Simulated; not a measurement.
# Mn2AlCu3: from a guess to a relaxed structure, part 2 of 3

Aim: relax a trial structure of Mn2AlCu3 and see where it ends.

DFT PBE, scalar-relativistic, plane waves, PAW. The steps go on from the part before.

## 3. A loose first relaxation

Contents of input.yaml:

```yaml
crystal:
  lattice:
    - [2.95044989, -3.83468224, 0.0]
    - [2.95044989, 3.83468224, 0.0]
    - [0.0, 0.0, 4.2195769]
  atoms:
    - { symbol: Mn, position: [0.0, 0.5, 0.5], spin: 4.0 }
    - { symbol: Mn, position: [0.5, 0.0, 0.5], spin: 4.0 }
    - { symbol: Al, position: [0.5, 0.5, 0.5] }
    - { symbol: Cu, position: [0.86180823, 0.86180823, 0.5] }
    - { symbol: Cu, position: [0.13819177, 0.13819177, 0.5] }
    - { symbol: Cu, position: [0.5, 0.5, 0.0] }
basis:
  ecutwfc: 420
kpoints:
  mp_grid: { grid: [4, 4, 4] }
hamiltonian:
  xc: pbe
scf:
  occupations: { method: gaussian, width: 0.1 }
  lower_state_search: "off"
output:
  forces: true
  stress: true
  eigenvalues: true
  populations: true
magnetization:
  spin_polarized: true
relax:
  adjacent_minimum: "off"
  f_tol: 0.04
  max_steps: 70
  cell: { stress_tol: 0.4 }
```

Command:

```sh
$ dft run input.yaml --threads 4 --pin off --max-ram 8192MiB --backend cpu --events-out ev --progress --plain --runs-dir out
```

Log:

```text
Warning: RAYON_NUM_THREADS=4 ignored (pool sized by the plan → 4); use --threads N
Engine: dft, x86_64-unknown-linux-gnu
Pseudopotentials: kind: paw
Pseudopotential: Mn, paw, valence charge 15, recommended cutoff 420 eV (normal), Mn.paw
Pseudopotential: Al, paw, valence charge 3, recommended cutoff 420 eV (normal), Al.paw
Pseudopotential: Cu, paw, valence charge 19, recommended cutoff 420 eV (normal), Cu.paw
Functional definition: PBE
  parameter kappa = 0.804
  parameter beta = 0.06672455060314922
  exchange = pbe_x(kappa = kappa, mu = beta*pi^2/3)
  correlation = pbe_c(beta = beta)
Crystal: 6 atoms, lattice volume = 95.481 Å³
Basis set: ecut = 420 eV, 1855 PW (Γ), exchange–correlation on 72×72×60 points (8 copies of the dense FFT grid, shifted against one another)
Bands: 59, of which v1, the nominal top of the filled ones, is band 45 counted from 1 (44 counted from 0)
Symmetry: 8 space group operations
Space group: Cmmm (ITA 65), of the structure as read, at distance tolerance 4.6e-5 Å
Magnetic group: BNS 65.481 (UNI 579), of the structure as read, at distance tolerance 4.6e-5 Å
k-points: 21 of 64
Non-local potential: Mn, projectors of the file, l = 0: 3, l = 1: 2, l = 2: 3, l = 3: 1
Non-local potential: Al, projectors of the file, l = 0: 2, l = 1: 2, l = 2: 1
Non-local potential: Cu, projectors of the file, l = 0: 3, l = 1: 2, l = 2: 3, l = 3: 1
PAW form: soft (Blöchl's): semilocal exchange-correlation on the pseudo side does not see the compensation charge
PAW one-centre angular grid: Mn, 590 points (default); XC on 64 Gauss nodes
PAW one-centre angular grid: Al, 110 points (default); XC on 64 Gauss nodes
PAW one-centre angular grid: Cu, 590 points (default); XC on 64 Gauss nodes
Initial density: superposition of atomic densities (chi_scale 0.1, normalization cell)
Starting moments: Σ|m| = 8 μB on 2 of 6 sites
Initial wavefunctions: pseudopotential atomic-orbital guess
Functional: x = pbe(κ = 0.804, μ = 0.2195149727645171), c = pbe(β = 0.06672455060314922)
SCF iter   1: F=—  HF=-28205.404454 eV  |F-HF|=—  |Δ(HF+E_count)|=         —  Δρ=2.93e-1 (↑1.72e-1 ↓2.93e-1)  dr2=1.87e2  dr2_m=6.25e0  M=5.134 μB ∫|m|=5.563 μB  β_m=0.30  ethr=3.10e-3  ⟨swp⟩=5.7  Hψ=9281  notcnv=0  defer=15
preconditioner: auto → Kerker (q_TF=auto, 2.702 Å⁻¹)  [metal: Δε(μ)=0.010 eV  Ē_g=7.255 eV  σ=0.100 eV  W_gap=0.06  n_scr=34 (ndim 8)  ℏωp=26.9 eV  f_vac=0.085  D(μ)=13.30/eV (n_scr^D=204)]
spin=Collinear: Kerker preconditioning applied to the charge; magnetization (m = ρ↑ − ρ↓) channel mixes plain (no charge-response kernel on spin).
SCF iter   2: F=—  HF=-28206.499892 eV  |F-HF|=—  |Δ(HF+E_count)|=    1.10e0  Δρ=1.48e-1 (↑1.48e-1 ↓1.07e-1)  dr2=3.89e1  dr2_m=1.43e0  M=6.795 μB ∫|m|=7.148 μB  β_m=0.30  ethr=3.10e-3  ⟨swp⟩=4.0  Hψ=6802  notcnv=0  defer=216
SCF iter   3: F=—  HF=-28197.266265 eV  |F-HF|=—  |Δ(HF+E_count)|=    9.23e0  Δρ=4.65e-2 (↑4.65e-2 ↓4.01e-2)  dr2=4.04e0  dr2_m=3.88e-1  M=7.100 μB ∫|m|=7.585 μB  β_m=0.30  ethr=3.10e-3  ⟨swp⟩=3.1  Hψ=6146  notcnv=0  defer=218
SCF iter   4: F=—  HF=-28196.642105 eV  |F-HF|=—  |Δ(HF+E_count)|=   6.24e-1  Δρ=3.22e-2 (↑2.23e-2 ↓3.22e-2)  dr2=1.94e0  dr2_m=2.60e-1  M=7.010 μB ∫|m|=7.593 μB  β_m=0.30  ethr=3.10e-3  ⟨swp⟩=3.0  Hψ=5238  notcnv=0  defer=220
SCF iter   5: F=—  HF=-28196.452522 eV  |F-HF|=—  |Δ(HF+E_count)|=   1.90e-1  Δρ=2.40e-2 (↑9.84e-3 ↓2.40e-2)  dr2=8.62e-1  dr2_m=1.45e-1  M=6.947 μB ∫|m|=7.558 μB  β_m=0.30  ethr=2.15e-3  ⟨swp⟩=2.0  Hψ=3200  notcnv=0  defer=223
Mixer restart at iter 5: flushing history
spin-set hold released at iteration 5 (the charge has settled, or the pull on large starting moments outlasts its swing): the magnetisation degrees of freedom join the quasi-Newton model from the next iteration; the mixer history was flushed
SCF iter   6: F=—  HF=-28196.379277 eV  |F-HF|=—  |Δ(HF+E_count)|=   7.32e-2  Δρ=1.56e-2 (↑1.56e-2 ↓1.20e-2)  dr2=3.86e-1  dr2_m=9.39e-2  M=6.907 μB ∫|m|=7.532 μB  β_m=0.33  ethr=9.58e-4  ⟨swp⟩=2.2  Hψ=3459  notcnv=0  defer=223
SCF iter   7: F=—  HF=-28196.379106 eV  |F-HF|=—  |Δ(HF+E_count)|=   1.71e-4  Δρ=1.05e-2 (↑8.25e-3 ↓1.05e-2)  dr2=1.99e-1  dr2_m=6.07e-2  M=6.838 μB ∫|m|=7.493 μB  β_m=0.17  ethr=4.29e-4  ⟨swp⟩=2.0  Hψ=3204  notcnv=0  defer=225
SCF iter   8: F=—  HF=-28196.378949 eV  |F-HF|=—  |Δ(HF+E_count)|=   1.56e-4  Δρ=7.29e-3 (↑6.73e-3 ↓7.29e-3)  dr2=1.25e-1  dr2_m=3.26e-2  M=6.757 μB ∫|m|=7.441 μB  β_m=0.43  ethr=2.22e-4  ⟨swp⟩=1.0  Hψ=2254  notcnv=0  defer=225
SCF iter   9: F=—  HF=-28196.360765 eV  |F-HF|=—  |Δ(HF+E_count)|=   1.82e-2  Δρ=2.24e-3 (↑2.10e-3 ↓2.24e-3)  dr2=1.91e-2  dr2_m=1.12e-3  M=6.587 μB ∫|m|=7.322 μB  β_m=0.56  ethr=1.39e-4  ⟨swp⟩=2.0  Hψ=3662  notcnv=0  defer=225
SCF iter  10: F=—  HF=-28196.363973 eV  |F-HF|=—  |Δ(HF+E_count)|=   3.21e-3  Δρ=2.00e-3 (↑1.65e-3 ↓2.00e-3)  dr2=1.12e-2  dr2_m=1.26e-4  M=6.581 μB ∫|m|=7.305 μB  β_m=0.78  ethr=2.12e-5  ⟨swp⟩=2.0  Hψ=3416  notcnv=0  defer=225
SCF iter  11: F=—  HF=-28196.365728 eV  |F-HF|=—  |Δ(HF+E_count)|=   1.76e-3  Δρ=1.23e-3 (↑1.23e-3 ↓1.20e-3)  dr2=5.84e-3  dr2_m=3.70e-5  M=6.588 μB ∫|m|=7.304 μB  β_m=0.73  ethr=1.24e-5  ⟨swp⟩=2.0  Hψ=3293  notcnv=0  defer=224
SCF iter  12: F=—  HF=-28196.365614 eV  |F-HF|=—  |Δ(HF+E_count)|=   1.14e-4  Δρ=8.38e-4 (↑7.71e-4 ↓8.38e-4)  dr2=1.97e-3  dr2_m=7.28e-6  M=6.588 μB ∫|m|=7.302 μB  β_m=0.63  ethr=6.49e-6  ⟨swp⟩=2.0  Hψ=3390  notcnv=0  defer=224
SCF iter  13: F=—  HF=-28196.365476 eV  |F-HF|=—  |Δ(HF+E_count)|=   1.38e-4  Δρ=4.09e-4 (↑3.17e-4 ↓4.09e-4)  dr2=3.71e-4  dr2_m=3.44e-5  M=6.585 μB ∫|m|=7.301 μB  β_m=0.81  ethr=2.19e-6  ⟨swp⟩=2.0  Hψ=3293  notcnv=0  defer=224
SCF iter  14: F=—  HF=-28196.365605 eV  |F-HF|=—  |Δ(HF+E_count)|=   1.29e-4  Δρ=1.88e-4 (↑1.70e-4 ↓1.88e-4)  dr2=1.25e-4  dr2_m=5.11e-6  M=6.588 μB ∫|m|=7.303 μB  β_m=0.91  ethr=4.12e-7  ⟨swp⟩=2.0  Hψ=2997  notcnv=0  defer=224
SCF iter  15: F=—  HF=-28196.365640 eV  |F-HF|=—  |Δ(HF+E_count)|=   3.45e-5  Δρ=9.71e-5 (↑9.16e-5 ↓9.71e-5)  dr2=2.81e-5  dr2_m=4.81e-7  M=6.589 μB ∫|m|=7.304 μB  β_m=0.88  ethr=1.39e-7  ⟨swp⟩=2.0  Hψ=3178  notcnv=0  defer=224
SCF iter  16: F=—  HF=-28196.365644 eV  |F-HF|=—  |Δ(HF+E_count)|=   4.19e-6  Δρ=5.56e-5 (↑5.01e-5 ↓5.56e-5)  dr2=8.86e-6  dr2_m=4.65e-8  M=6.590 μB ∫|m|=7.304 μB  β_m=0.72  ethr=3.13e-8  ⟨swp⟩=2.0  Hψ=3227  notcnv=0  defer=224
SCF iter  17: F=—  HF=-28196.365643 eV  |F-HF|=—  |Δ(HF+E_count)|=   6.84e-7  Δρ=1.88e-5 (↑1.55e-5 ↓1.88e-5)  dr2=1.33e-6  dr2_m=1.52e-8  M=6.589 μB ∫|m|=7.304 μB  β_m=0.86  ethr=9.85e-9  ⟨swp⟩=2.1  Hψ=2930  notcnv=0  defer=224
SCF iter  18: F=—  HF=-28196.365643 eV  |F-HF|=—  |Δ(HF+E_count)|=   3.49e-7  Δρ=9.98e-6 (↑7.92e-6 ↓9.98e-6)  dr2=3.04e-7  dr2_m=2.71e-9  M=6.589 μB ∫|m|=7.304 μB  β_m=0.90  ethr=1.48e-9  ⟨swp⟩=2.0  Hψ=3041  notcnv=0  defer=224
iter 19 did not close the SCF: its close was put off until two iterations running show no level that it waits for move by more than its bar (scf_convergence_deferred on its scf_iter line)
SCF iter  19: F=-28196.365644 eV  HF=-28196.365643 eV  |F-HF|=7.44e-9  |Δ(HF+E_count)|=   5.09e-8  Δρ=2.27e-6 (↑1.58e-6 ↓2.27e-6)  dr2=2.16e-8  dr2_m=7.84e-10  M=6.589 μB ∫|m|=7.304 μB  β_m=0.95  ethr=1.11e-10  ⟨swp⟩=10.5  Hψ=10876  notcnv=0
iter 20 did not close the SCF: its close was put off until two iterations running show no level that it waits for move by more than its bar (scf_convergence_deferred on its scf_iter line)
SCF iter  20: F=-28196.365644 eV  HF=-28196.365644 eV  |F-HF|=5.75e-10  |Δ(HF+E_count)|=   1.05e-8  Δρ=1.46e-6 (↑1.46e-6 ↓1.03e-6)  dr2=5.17e-9  dr2_m=4.00e-10  M=6.589 μB ∫|m|=7.304 μB  β_m=0.97  ethr=2.40e-11  ⟨swp⟩=1.9  Hψ=6505  notcnv=0
SCF iter  21: F=-28196.365644 eV  HF=-28196.365644 eV  |F-HF|=6.09e-9  |Δ(HF+E_count)|=   2.46e-9  Δρ=1.35e-6 (↑1.20e-6 ↓1.35e-6)  dr2=5.08e-9  dr2_m=2.58e-11  M=6.589 μB ∫|m|=7.304 μB  ethr=5.74e-12  ⟨swp⟩=1.7  Hψ=6380  notcnv=0
SCF 1 converged in 21 iterations: F = -28196.365644 eV  dr2 = 5.08e-9
relax step   1: F+E_penalty+E_count = -28196.36564351 eV  Δ(F+E_penalty+E_count) = +0.000e0 eV  max|allowed force component| = 1.649e1 eV/Å  Δτ_max = 0.0000 Å  P = +53.936 GPa  Ω = 95.481 Å³  (21 SCF iters, dr2 threshold 1.00e-7 eV, accepted)
[... from here on, the SCF cycles and remarks between the steps are left out ...]
relax step   2: F+E_penalty+E_count = -28200.95447898 eV  Δ(F+E_penalty+E_count) = -4.589e0 eV  max|allowed force component| = 4.712e0 eV/Å  Δτ_max = 0.0683 Å  P = +29.346 GPa  Ω = 106.158 Å³  energy of the carried Pulay correction = -7.407e-3 eV  (11 SCF iters, dr2 threshold 6.00e-7 eV, accepted)
relax step   3: F+E_penalty+E_count = -28202.79057699 eV  Δ(F+E_penalty+E_count) = -1.836e0 eV  max|allowed force component| = 2.189e0 eV/Å  Δτ_max = 0.0243 Å  P = +15.611 GPa  Ω = 117.000 Å³  energy of the carried Pulay correction = -1.417e-2 eV  (11 SCF iters, dr2 threshold 6.00e-7 eV, accepted)
relax step   4: F+E_penalty+E_count = -28203.69641871 eV  Δ(F+E_penalty+E_count) = -9.058e-1 eV  max|allowed force component| = 8.003e-1 eV/Å  Δτ_max = 0.0222 Å  P = +5.232 GPa  Ω = 129.419 Å³  energy of the carried Pulay correction = -2.113e-2 eV  (12 SCF iters, dr2 threshold 6.00e-7 eV, accepted)
relax step   5: F+E_penalty+E_count = -28203.83748780 eV  Δ(F+E_penalty+E_count) = -1.411e-1 eV  max|allowed force component| = 2.922e-1 eV/Å  Δτ_max = 0.0128 Å  P = +0.144 GPa  Ω = 136.665 Å³  energy of the carried Pulay correction = -2.485e-2 eV  (12 SCF iters, dr2 threshold 6.00e-7 eV, accepted)
relax step   6: F+E_penalty+E_count = -28203.84000392 eV  Δ(F+E_penalty+E_count) = -2.516e-3 eV  max|allowed force component| = 1.625e-1 eV/Å  Δτ_max = 0.0037 Å  P = -0.091 GPa  Ω = 136.899 Å³  energy of the carried Pulay correction = -2.497e-2 eV  (6 SCF iters, dr2 threshold 6.00e-7 eV, accepted)
relax step   7: F+E_penalty+E_count = -28203.84126866 eV  Δ(F+E_penalty+E_count) = -1.265e-3 eV  max|allowed force component| = 2.576e-3 eV/Å  Δτ_max = 0.0051 Å  P = +0.014 GPa  Ω = 136.626 Å³  energy of the carried Pulay correction = -2.483e-2 eV  (7 SCF iters, dr2 threshold 6.00e-7 eV, accepted)
relax step   8: F+E_penalty+E_count = -28204.13448869 eV  Δ(F+E_penalty+E_count) = -2.932e-1 eV  max|allowed force component| = 2.219e-2 eV/Å  Δτ_max = 0.0000 Å  P = +3.857 GPa  Ω = 136.626 Å³  stress off target by 5.70e0 GPa  SCF on the basis re-selected at this cell (its energy is not comparable with the rows above)  (13 SCF iters)
relax step   9: F+E_penalty+E_count = -28204.25194958 eV  Δ(F+E_penalty+E_count) = -1.175e-1 eV  max|allowed force component| = 1.793e-2 eV/Å  Δτ_max = 0.0048 Å  P = +1.570 GPa  Ω = 143.136 Å³  energy of the carried Pulay correction = -2.647e-3 eV  (11 SCF iters, dr2 threshold 6.00e-7 eV, accepted)
relax step  10: F+E_penalty+E_count = -28204.27274326 eV  Δ(F+E_penalty+E_count) = -2.079e-2 eV  max|allowed force component| = 4.539e-2 eV/Å  Δτ_max = 0.0025 Å  P = -0.370 GPa  Ω = 150.053 Å³  energy of the carried Pulay correction = -7.055e-3 eV  (11 SCF iters, dr2 threshold 6.00e-7 eV, accepted)
relax step  11: F+E_penalty+E_count = -28204.27665716 eV  Δ(F+E_penalty+E_count) = -3.914e-3 eV  max|allowed force component| = 1.011e-2 eV/Å  Δτ_max = 0.0001 Å  P = -0.005 GPa  Ω = 148.639 Å³  energy of the carried Pulay correction = -6.005e-3 eV  (8 SCF iters, dr2 threshold 6.00e-7 eV, accepted)
relax step  12: F+E_penalty+E_count = -28204.28039588 eV  Δ(F+E_penalty+E_count) = -3.739e-3 eV  max|allowed force component| = 1.043e-2 eV/Å  Δτ_max = 0.0000 Å  P = -0.064 GPa  Ω = 148.639 Å³  stress off target by 1.41e-1 GPa  SCF on the basis re-selected at this cell (its energy is not comparable with the rows above)  (12 SCF iters)
basis re-selected at this cell: Δ(F+E_penalty+E_count) = -3.739e-3 eV, ΔP = -0.059 GPa vs the last step (what re-selecting the basis moved, of the pressure what is left beyond the Pulay correction that the steps carried, after the strain that the cell walked since its last selection, with what the two solves' SCF thresholds leave and, on support functions, any second-order correction that the steps lacked; it is no measure of the basis error at this ecutwfc). This SCF's stress stands 1.41e-1 GPa from its target on what of the cell is left free (relax.cell.stress_tol is 4.00e-1 GPa) and its largest allowed force component is 1.04e-2 eV/Å (relax.f_tol is 4.00e-2 eV/Å): within both
SCF converged after 12 iterations
Magnetization: 8.9894 μB (49.4947 up, 40.5053 down)
Absolute magnetization: 9.5046 μB (∫|ρ↑−ρ↓|, with the PAW one-centre terms)
Spin contamination: 0.3442 ħ² per cell (⟨S²⟩ above its minimum at these occupations)
Per-site moments (μB) at R_I (Å): [(3.9775217804209544, 0.9983620977448843), (3.9775217804209535, 0.9983620977448843), (-0.040446012245138885, 0.951983446768258), (0.10938602509269076, 0.9170979764610188), (0.10938602509269015, 0.9170979764610188), (0.023489901552052612, 0.9557121422133663)]
Free energy (F): -28204.280396 eV
Harris-Foulkes:  -28204.280396 eV  (|F-HF|=1.02e-9)
Internal energy: -28204.259345 eV  (E = F + TS)
E sigma→0 (E₀):  -28204.269870 eV
Entropy (-TS):   -0.021051 eV (-3.509 meV/atom)
Fermi energy:    6.042930 eV
--- Per-component energies (eV) ---
  E_band       = -2423.803989
  E_kinetic    = 1515.919893
  E_local      = -23928.987207  (includes V_loc(G=0)·N_el)
  E_nonlocal   = 1689.758912
  E_hartree    = 10467.885057
  E_xc         = -522.631419
  E_vxc        = -648.556562  (∫ρ·V_xc dr)
  E_paw        = -8075.008302  (= ΣΔE_a)
  E_vpaw       = -1987.702535  (= ΣTr[D̂ρ^β])
  E_aug_tail   = 0.000827  (compensation charges beyond the density's cutoff)
  E_ewald      = -9351.197106
  E_smearing   = -0.021051  (= −TS)
  E_closure    = 0.000000  (closes the sum)
  Σ components = -28204.280396   (vs F -28204.280396, Δ=0.00e0)
--- Forces (eV/Å), atoms counted from 1 ---
  atom   1  Mn    -0.00000000    -0.00000000     0.00000000
  atom   2  Mn    -0.00000000     0.00000000     0.00000000
  atom   3  Al    -0.00000000     0.00000000     0.00000000
  atom   4  Cu    -0.01043412     0.00000000     0.00000000
  atom   5  Cu     0.01043412     0.00000000    -0.00000000
  atom   6  Cu    -0.00000000     0.00000000     0.00000000
  max |Σ_I F_I| component: 6.94e-18 eV/Å
--- Stress (GPa, compression-positive) ---
        0.001705      -0.000000       0.000000
       -0.000000      -0.141456       0.000000
        0.000000       0.000000      -0.051358
  P = ⅓ Tr σ = -0.0637 GPa (-0.637 kbar)
--- Band table (eV; the first three rows and the last of 42) ---
  k-point 0 ↑: bands = ["-106.6736", "-106.6584", "-106.0413", "-75.6490", "-75.6485", "-64.1981", "-64.1647", "-64.1520", "-64.0706", "-63.8262", "-63.8137", "-63.6572", "-63.3349", "-63.3076", "-44.6204", "-44.6197", "-44.3223", "-44.3127", "-44.2452", "-44.2448", "-1.3479", "1.4663", "2.2423", "2.2947", "2.4260", "2.4484", "2.6818", "2.7982", "2.8074", "2.8613", "2.9397", "3.1576", "3.1594", "3.2357", "3.3388", "3.3449", "3.4033", "3.4344", "3.6371", "3.6521", "3.7237", "3.8145", "4.0166", "4.0419", "4.0496", "4.1649", "4.3625", "5.3632", "5.4718", "5.9782", "6.2008", "6.7315", "8.6162", "9.2400", "10.6752", "12.4847", "12.6672", "12.6728", "12.9312"]
[... 3 lines left out ...]
--- Relaxed structure (10 steps of the walk, 10 accepted, 2 SCFs on fresh bases) ---
  F+E_penalty+E_count = -28204.28039588 eV   max|allowed force component| = 1.043e-2 eV/Å   (the final SCF, on the basis selected at the relaxed cell)
  cell:  # Å, volume = 148.6391 Å³
    - [3.4194725696939816, -4.690411028594053, -4.211234378020226e-17]
    - [3.4194725696939816, 4.690411028594053, -4.211234378020227e-17]
    - [-6.022683985315884e-17, -8.267803933426888e-33, 4.633755841034503]
  atoms:
    - { symbol: Mn, position: [4.40322583568412e-18, 0.5, 0.5] }
    - { symbol: Mn, position: [0.5, 4.403225835684122e-18, 0.5] }
    - { symbol: Al, position: [0.5, 0.5, 0.5] }
    - { symbol: Cu, position: [0.8374553548529672, 0.8374553548529672, 0.5] }
    - { symbol: Cu, position: [0.16254464514703265, 0.16254464514703265, 0.5] }
    - { symbol: Cu, position: [0.5, 0.5, 0.0] }
--- Löwdin populations: 6 sites ---
  site symbol       q [e]    m [muB]
     0     Mn     14.3519     4.5121
     1     Mn     14.3519     4.5121
     2     Al      4.4439    -0.1910
     3     Cu     18.8137     0.0675
     4     Cu     18.8137     0.0675
     5     Cu     18.6333     0.0407
  spilling = 0.006573 (of n_electrons = 90.000000)
```

It took 98 s on 4 threads of Intel Xeon at 2.70GHz, shared host; peak memory 0.75 GiB.

The steps of the relaxation:

| step | energy from step 1 (eV/cell) | largest force component (eV/Å) | pressure (GPa) | volume (Å³) |
| --- | --- | --- | --- | --- |
| 1 | 0.0000 | 16.4931 | 53.94 | 95.48 |
| 2 | -4.5888 | 4.7122 | 29.35 | 106.16 |
| 3 | -6.4249 | 2.1885 | 15.61 | 117.00 |
| 4 | -7.3308 | 0.8003 | 5.23 | 129.42 |
| 5 | -7.4718 | 0.2922 | 0.14 | 136.67 |
| 6 | -7.4744 | 0.1625 | -0.09 | 136.90 |
| 7 | -7.4756 | 0.0026 | 0.01 | 136.63 |
| 8 | -7.7688 | 0.0222 | 3.86 | 136.63 |
| 9 | -7.8863 | 0.0179 | 1.57 | 143.14 |
| 10 | -7.9071 | 0.0454 | -0.37 | 150.05 |
| 11 | -7.9110 | 0.0101 | 0.00 | 148.64 |
| 12 | -7.9148 | 0.0104 | -0.06 | 148.64 |

Step 1 is the start. Steps 8, 12 each repeat the geometry before them on a plane-wave basis chosen anew, so the energy can jump there without any move.

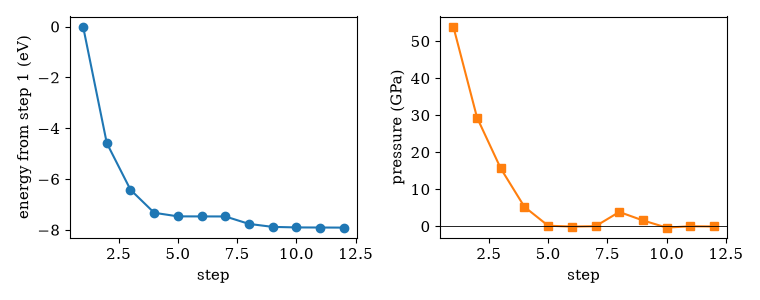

Energy and pressure along the relaxation.

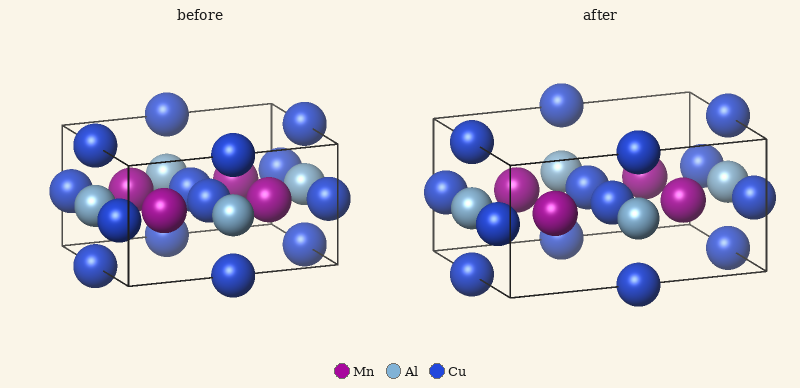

The structure before (left) and after (right) the relaxation, drawn at the same scale.

Lengths and angles in the start's conventional setting:

|  | before | after | change |
| --- | --- | --- | --- |
| a (Å) | 5.901 | 6.839 | +15.9 % |
| b (Å) | 7.669 | 9.381 | +22.3 % |
| c (Å) | 4.220 | 4.634 | +9.8 % |
| volume (Å³/atom) | 15.91 | 24.77 | +55.7 % |
| shortest distance (Å) | 1.631 | 2.223 | +36.3 % |
| space group (0.01 Å) | Cmmm | Cmmm | same |

Forces and stress were held to the start's 8 operations: a distortion of lower symmetry was not tested.

Site by site:

```
atom  moment in the atom's sphere (μB)  Löwdin electrons
 Mn1                              3.98             14.35
 Mn2                              3.98             14.35
 Al3                             -0.04              4.44
 Cu4                              0.11             18.81
 Cu5                              0.11             18.81
 Cu6                              0.02             18.63
```

The Löwdin counts miss 0.59 of the 90 electrons, which the atomic orbitals do not span, so they are no charges.

[end of part 2 of 3]
